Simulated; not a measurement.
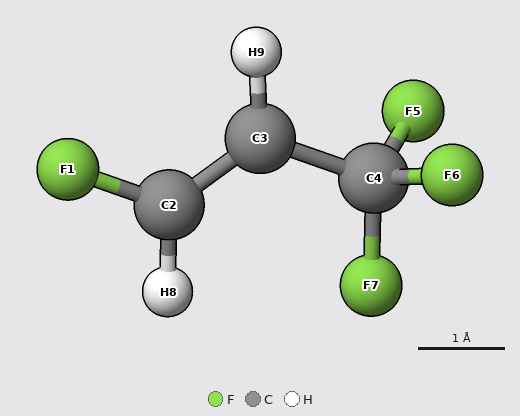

**Figure 1.** The starting structure (ball-and-stick view, seen at a tilt; atoms are numbered from 1 in the order of the input). Bond lengths as drawn: C–C 1.32 to 1.49 Å, C–F 1.33 to 1.34 Å and C–H 1.08 Å.

# Run report: C$_{3}$H$_{2}$F$_{4}$ (charge +1), geometry relaxation

System: C$_{3}$H$_{2}$F$_{4}$, charge +1, multiplicity 2.
Method: PBE0/def2-SVP, UKS.

The geometry comes from this level: PBE0-D4/def2-TZVP. Figures and captions count atoms from 1; the log counts them from 0 in places.

## The input
```yaml
crystal:
  periodic: [false, false, false]
  atoms:
    - {symbol: F, position_ang: [0.590290, -2.058840, 1.419150]}
    - {symbol: C, position_ang: [0.552520, -1.156780, 0.448730]}
    - {symbol: C, position_ang: [-0.245360, -0.108770, 0.511630]}
    - {symbol: C, position_ang: [-0.289000, 0.902920, -0.574830]}
    - {symbol: F, position_ang: [-1.519290, 1.000270, -1.099280]}
    - {symbol: F, position_ang: [0.030820, 2.122030, -0.117010]}
    - {symbol: F, position_ang: [0.551000, 0.620850, -1.578300]}
    - {symbol: H, position_ang: [1.230340, -1.380110, -0.366320]}
    - {symbol: H, position_ang: [-0.901340, 0.058430, 1.356220]}
basis:
  gaussian: {orbitals: def2-SVP}
total_charge: 1
magnetization: {spin_polarized: true, initial_magnetization: 1}
hamiltonian: {xc: pbe0}
relax: {}
```

Machine: 1 thread of Arm Neoverse V1, 24 GiB of memory available, shared host.

Launch command:
```bash
dft run job.yaml --threads 1 --pin off --max-ram 3480MiB --events-out events.jsonl --progress --plain --runs-dir runs
```

## The program's output
```
The last accepted step is kept in runs//last_step.txt (removed where the run ends without a failure and the disk answers)
Functional definition: PBE0
  name "PBE0"
  parameter a = 0.25
  parameter kappa = 0.804
  parameter beta = 0.06672455060314922
  exchange = (1 - a)*pbe_x(kappa = kappa, mu = beta*pi^2/3) + a*exact_x
  correlation = pbe_c(beta = beta)
1172 factors; integrals over basis functions are off by at most 2.4e-4 eV
mean field evaluation 1: about -13969.8233 eV, gradient 4.0e1 eV
mean field evaluation 2: about -13966.3353 eV, gradient 5.3e1 eV
mean field evaluation 4: about -13974.7450 eV, gradient 1.9e0 eV
mean field evaluation 8: about -13974.8206 eV, gradient 1.2e-1 eV
mean field evaluation 16: about -13974.8207 eV, gradient 1.9e-4 eV
mean field -13974.82072024 eV, -513.5651889951 hartree, gradient 2.2e-5 eV, S^2 0.752706; 0 other end points of the search recorded, 0 dependent functions left out
the calculation of the forces begins
reference -13974.82073418 eV, -513.5651895075 hartree; 28, 27 occupied and 80, 81 virtual orbitals, 1172 factors
relax step   1: F+E_penalty+E_count = -13974.82072024 eV  Δ(F+E_penalty+E_count) = +0.000e0 eV  max|allowed force component| = 5.999e0 eV/Å  Δτ_max = 0.0000 Å  (32 SCF iters, accepted)
these checks for a lower state are left out or cut short: starts, cluster_reference, orbital_swaps, neighbouring_geometries, increment
1172 factors; integrals over basis functions are off by at most 2.6e-4 eV
mean field -13975.24614294 eV, -513.5808229911 hartree, gradient 2.1e-5 eV, S^2 0.752656; 0 other end points of the search recorded, 0 dependent functions left out
the calculation of the forces begins
reference -13975.24615716 eV, -513.5808235135 hartree; 28, 27 occupied and 80, 81 virtual orbitals, 1172 factors
relax step   2: F+E_penalty+E_count = -13975.24614294 eV  Δ(F+E_penalty+E_count) = -4.254e-1 eV  max|allowed force component| = 2.162e0 eV/Å  Δτ_max = 0.0526 Å  (35 SCF iters, accepted)
these checks for a lower state are left out or cut short: starts, cluster_reference, orbital_swaps, neighbouring_geometries, increment
1172 factors; integrals over basis functions are off by at most 2.7e-4 eV
mean field evaluation 32: about -13975.3070 eV, gradient 1.8e-5 eV
mean field -13975.30699330 eV, -513.5830592004 hartree, gradient 1.8e-5 eV, S^2 0.752692; 0 other end points of the search recorded, 0 dependent functions left out
the calculation of the forces begins
reference -13975.30700766 eV, -513.5830597281 hartree; 28, 27 occupied and 80, 81 virtual orbitals, 1172 factors
relax step   3: F+E_penalty+E_count = -13975.30699330 eV  Δ(F+E_penalty+E_count) = -6.085e-2 eV  max|allowed force component| = 2.344e-1 eV/Å  Δτ_max = 0.0208 Å  (35 SCF iters, accepted)
these checks for a lower state are left out or cut short: starts, cluster_reference, orbital_swaps, neighbouring_geometries, increment
1172 factors; integrals over basis functions are off by at most 2.7e-4 eV
mean field -13975.30948305 eV, -513.5831506970 hartree, gradient 1.6e-5 eV, S^2 0.752694; 0 other end points of the search recorded, 0 dependent functions left out
the calculation of the forces begins
reference -13975.30949741 eV, -513.5831512249 hartree; 28, 27 occupied and 80, 81 virtual orbitals, 1172 factors
relax step   4: F+E_penalty+E_count = -13975.30948305 eV  Δ(F+E_penalty+E_count) = -2.490e-3 eV  max|allowed force component| = 3.502e-2 eV/Å  Δτ_max = 0.0096 Å  (30 SCF iters, accepted)
these checks for a lower state are left out or cut short: starts, cluster_reference, orbital_swaps, neighbouring_geometries, increment
1172 factors; integrals over basis functions are off by at most 2.7e-4 eV
mean field -13975.30972290 eV, -513.5831595115 hartree, gradient 1.4e-5 eV, S^2 0.752693; 0 other end points of the search recorded, 0 dependent functions left out
the calculation of the forces begins
reference -13975.30973727 eV, -513.5831600396 hartree; 28, 27 occupied and 80, 81 virtual orbitals, 1172 factors
relax step   5: F+E_penalty+E_count = -13975.30972290 eV  Δ(F+E_penalty+E_count) = -2.399e-4 eV  max|allowed force component| = 2.065e-2 eV/Å  Δτ_max = 0.0045 Å  (27 SCF iters, accepted)
these checks for a lower state are left out or cut short: starts, cluster_reference, orbital_swaps, neighbouring_geometries, increment
1172 factors; integrals over basis functions are off by at most 2.7e-4 eV
mean field -13975.30975310 eV, -513.5831606212 hartree, gradient 1.0e-5 eV, S^2 0.752692; 0 other end points of the search recorded, 0 dependent functions left out
the calculation of the forces begins
reference -13975.30976747 eV, -513.5831611493 hartree; 28, 27 occupied and 80, 81 virtual orbitals, 1172 factors
relax step   6: F+E_penalty+E_count = -13975.30975310 eV  Δ(F+E_penalty+E_count) = -3.019e-5 eV  max|allowed force component| = 7.068e-3 eV/Å  Δτ_max = 0.0025 Å  (28 SCF iters, accepted)
1172 factors; integrals over basis functions are off by at most 2.7e-4 eV
mean field evaluation 64: about -13975.3098 eV, gradient 3.0e-3 eV
```

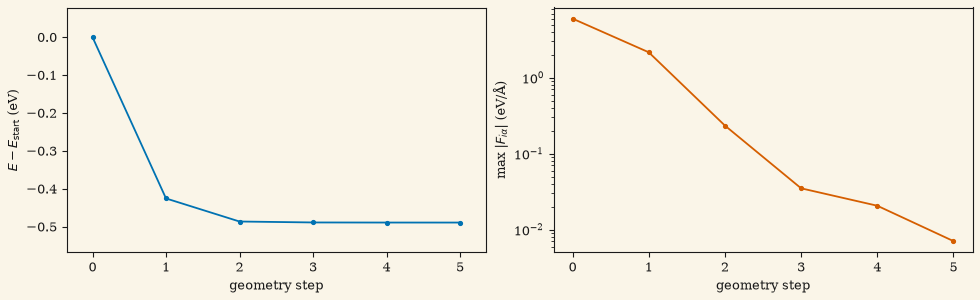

**Figure 2.** Progress of the relaxation, step by step (the first geometry is step 0 here and step 1 in the log).

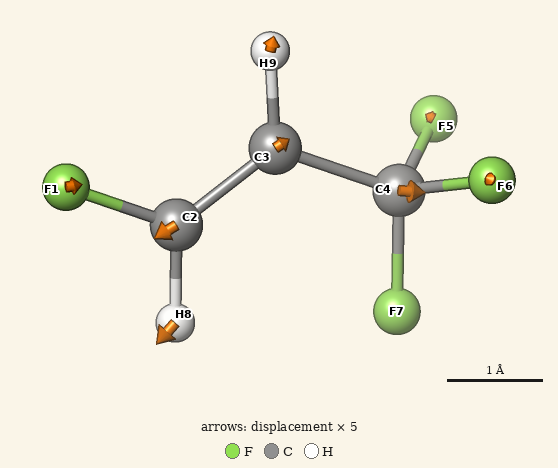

**Figure 3.** The starting structure with the displacements as orange arrows, magnified 5 times (ball-and-stick view, seen at a tilt). The two geometries are laid on each other by the best rigid fit. The energy falls by 0.489 eV in 5 geometry steps. Largest force component: 6 eV/Å at the start, 0.0071 eV/Å at the end. The atom that moves furthest after the best rigid fit is H8 (0.062 Å). By element the largest moves are H 0.062 Å, C 0.061 Å, F 0.037 Å. Distances before and after: C2–C3 1.319 → 1.413 Å, F1–C2 1.325 → 1.258 Å, C3–C4 1.485 → 1.522 Å, C4–F5 1.341 → 1.314 Å. Among the angles that change: F5–C4–F6 106.6° → 110.8°, C3–C4–F5 111.3° → 107.7°, F1–C2–H8 113.1° → 116.4°. (Atoms are counted from 1 in the order of the input.)

```
mean field -13975.30975310 eV, -513.5831606212 hartree, gradient 1.0e-5 eV, S^2 0.752692; 1 other end points of the search recorded, 0 dependent functions left out
the calculation of the forces begins
reference -13975.30976747 eV, -513.5831611493 hartree; 28, 27 occupied and 80, 81 virtual orbitals, 1172 factors
Total energy: -13975.30976747 eV, -513.5831611493 hartree
Atom 0 at     0.577133    -2.027489     1.403685 Å, force     0.001354     0.002169    -0.001482 eV/Å
Atom 1 at     0.584683    -1.204023     0.452442 Å, force    -0.005109    -0.005771     0.004889 eV/Å
Atom 2 at    -0.266616    -0.078110     0.510019 Å, force     0.005541     0.002017    -0.005503 eV/Å
Atom 3 at    -0.300121     0.950501    -0.611676 Å, force    -0.005217     0.006272    -0.000230 eV/Å
Atom 4 at    -1.524807     0.984454    -1.086434 Å, force    -0.000489    -0.001471    -0.000247 eV/Å
Atom 5 at     0.034515     2.112797    -0.098384 Å, force     0.001386    -0.000200     0.001126 eV/Å
Atom 6 at     0.548435     0.614514    -1.567147 Å, force     0.004729    -0.002752    -0.004272 eV/Å
Atom 7 at     1.271598    -1.424714    -0.380384 Å, force     0.001257     0.002231    -0.001350 eV/Å
Atom 8 at    -0.924840     0.072071     1.377870 Å, force    -0.003451    -0.002495     0.007068 eV/Å
Dipole moment:     0.243017    -0.882088     0.623999 e Å
```

## Trajectory as extended XYZ (Å, eV, eV/Å), 6 frames, from step=1 to step=6
```
9
Properties=species:S:1:pos:R:3:forces:R:3 step=1 energy=-13974.82072
F     0.5903   -2.0588    1.4191   -0.3306   2.2738  -2.0746
C     0.5525   -1.1568    0.4487    3.0771  -5.9994   1.9929
C    -0.2454   -0.1088    0.5116   -2.8530   3.4334   0.5829
C    -0.2890    0.9029   -0.5748   -0.3209   2.8160  -2.7093
F    -1.5193    1.0003   -1.0993    0.7354  -0.7627   0.8854
F     0.0308    2.1220   -0.1170   -0.0380  -1.3223   0.3953
F     0.5510    0.6209   -1.5783   -0.2747  -0.3852   0.8734
H     1.2303   -1.3801   -0.3663    0.4019  -0.1302  -0.4859
H    -0.9013    0.0584    1.3562   -0.3971   0.0764   0.5398
9
Properties=species:S:1:pos:R:3:forces:R:3 step=2 energy=-13975.24614
F     0.5846   -2.0369    1.4031   -0.1461   1.0337  -0.9497
C     0.5744   -1.1819    0.4430    0.8729  -2.1621   1.0908
C    -0.2609   -0.0831    0.5068   -0.7662   0.8071   0.2880
C    -0.2952    0.9318   -0.5979   -0.1762   1.0408  -0.9106
F    -1.5296    0.9813   -1.0820    0.4961  -0.1800   0.2723
F     0.0341    2.1130   -0.0911   -0.0632  -0.5848  -0.0822
F     0.5535    0.6082   -1.5678   -0.2306   0.0318   0.3276
H     1.2644   -1.4192   -0.3754    0.0668   0.0794  -0.1961
H    -0.9252    0.0868    1.3615   -0.0537  -0.0659   0.1599
9
Properties=species:S:1:pos:R:3:forces:R:3 step=3 energy=-13975.30699
F     0.5781   -2.0223    1.3967   -0.0303  -0.1636   0.2344
C     0.5830   -1.1996    0.4495    0.1521  -0.1260  -0.0958
C    -0.2661   -0.0783    0.5095   -0.0901   0.1512  -0.0305
C    -0.2982    0.9470   -0.6106   -0.0498   0.0624   0.0074
F    -1.5252    0.9799   -1.0807   -0.0014   0.0092  -0.0367
F     0.0342    2.1084   -0.0926    0.0173   0.0227  -0.0249
F     0.5485    0.6155   -1.5683    0.0044   0.0007  -0.0078
H     1.2743   -1.4318   -0.3766   -0.0317   0.0928  -0.0560
H    -0.9286    0.0812    1.3732    0.0295  -0.0494   0.0098
9
Properties=species:S:1:pos:R:3:forces:R:3 step=4 energy=-13975.30948
F     0.5783   -2.0288    1.4037   -0.0196   0.0301  -0.0031
C     0.5851   -1.2048    0.4523    0.0033  -0.0350   0.0338
C    -0.2661   -0.0781    0.5092    0.0177  -0.0069  -0.0198
C    -0.3000    0.9510   -0.6123   -0.0192   0.0096   0.0192
F    -1.5259    0.9842   -1.0848    0.0045   0.0021  -0.0034
F     0.0337    2.1128   -0.0965    0.0005  -0.0008  -0.0059
F     0.5471    0.6183   -1.5692    0.0156  -0.0113  -0.0116
H     1.2740   -1.4306   -0.3776   -0.0141   0.0350  -0.0174
H    -0.9262    0.0762    1.3752    0.0114  -0.0229   0.0082
9
Properties=species:S:1:pos:R:3:forces:R:3 step=5 energy=-13975.30972
F     0.5773   -2.0279    1.4043   -0.0058   0.0115  -0.0050
C     0.5846   -1.2047    0.4526    0.0005  -0.0060   0.0094
C    -0.2662   -0.0781    0.5095    0.0068  -0.0028  -0.0087
C    -0.3000    0.9510   -0.6124   -0.0105  -0.0034   0.0206
F    -1.5253    0.9844   -1.0859    0.0033   0.0028  -0.0024
F     0.0343    2.1129   -0.0977   -0.0007  -0.0001  -0.0049
F     0.5479    0.6164   -1.5684    0.0080  -0.0054  -0.0065
H     1.2724   -1.4268   -0.3793   -0.0047   0.0089  -0.0041
H    -0.9250    0.0728    1.3772    0.0032  -0.0056   0.0014
9
Properties=species:S:1:pos:R:3:forces:R:3 step=6 energy=-13975.30975
F     0.5771   -2.0275    1.4037    0.0014   0.0022  -0.0015
C     0.5847   -1.2040    0.4524   -0.0051  -0.0058   0.0049
C    -0.2666   -0.0781    0.5100    0.0055   0.0020  -0.0055
C    -0.3001    0.9505   -0.6117   -0.0052   0.0063  -0.0002
F    -1.5248    0.9845   -1.0864   -0.0005  -0.0015  -0.0002
F     0.0345    2.1128   -0.0984    0.0014  -0.0002   0.0011
F     0.5484    0.6145   -1.5671    0.0047  -0.0028  -0.0043
H     1.2716   -1.4247   -0.3804    0.0013   0.0022  -0.0014
H    -0.9248    0.0721    1.3779   -0.0035  -0.0025   0.0071
```

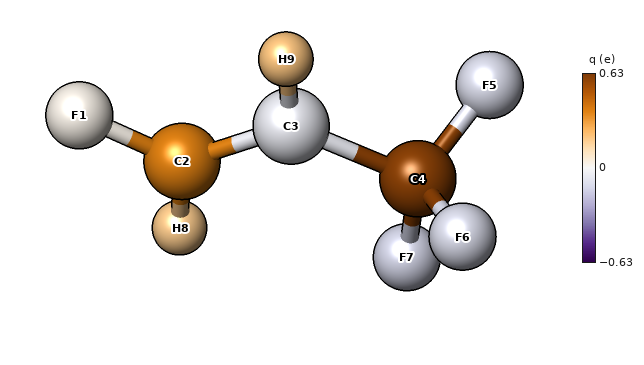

**Figure 4.** Mulliken charges, as the colour of each atom (ball-and-stick view, seen at a tilt; atoms are numbered from 1 in the order of the input). By element: F −0.13 to +0.03, C −0.05 to +0.60 and H +0.19 to +0.21 e.

## Summary

```csv
quantity,value
outcome,converged
total energy,−513.583161 hartree
basis functions,108
largest force,0.009 eV/Å
⟨S²⟩,0.753
SCF solution under orbital rotations,stable
wall time,55 s
peak memory,0.34 GiB
```
